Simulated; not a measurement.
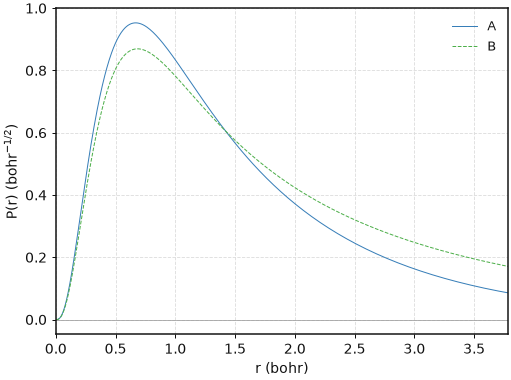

Atomic cobalt (Co) was computed in two configurations: [Ar] 3d7 4s2; [Ar] 3d9. Theory: scalar-relativistic Kohn-Sham, PBE, spin-unpolarised, spherical densities, point nucleus (computed with the in-house radial solver).

The plot shows P(r) = r R(r) of the 3d orbital in both runs (large components where relativistic).

Assign A and B.

Answer. A is [Ar] 3d7 4s2 (⟨r⟩ = 1.07 bohr, eigenvalue −8.20 eV); B is [Ar] 3d9 (⟨r⟩ = 1.35 bohr, eigenvalue −1.81 eV). The orbital is smaller where the other electrons screen the nucleus less.

Of two timed runs behind this, the shorter needed 0.1 s of wall time and the longer 0.15 s, on one thread (processor not recorded).
